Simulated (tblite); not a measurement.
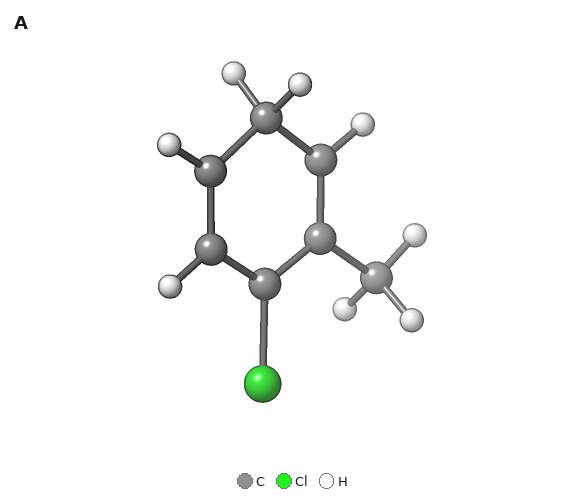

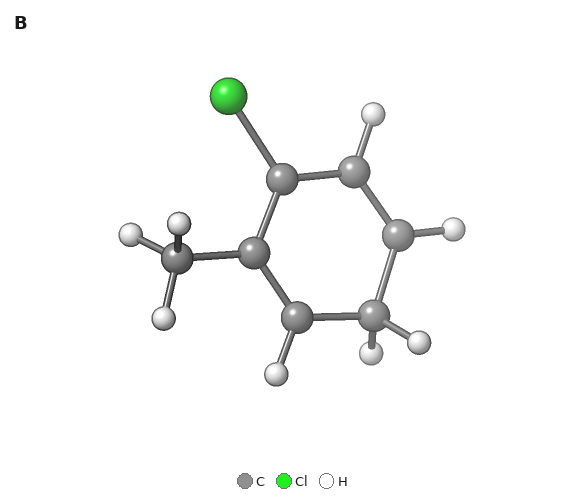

Atoms fade into the background with distance from the viewer. State: neutral, doublet. Computed geometry: GFN2-xTB optimisation. A GFN2-xTB frequency run at this geometry shows a minimum.

### Are A and B the same structure? If not, how do they differ?

Yes. They are the same structure, C7H8Cl, seen from two directions. With point group Cs it is achiral, so its mirror image would be the same too.

The GFN2-xTB harmonic vibrations run behind this (16 atoms in its input) took 0.47 s of wall time on one thread of Arm Neoverse V2, with a peak memory of 0.18 GiB. The host was shared, so the time is rough.
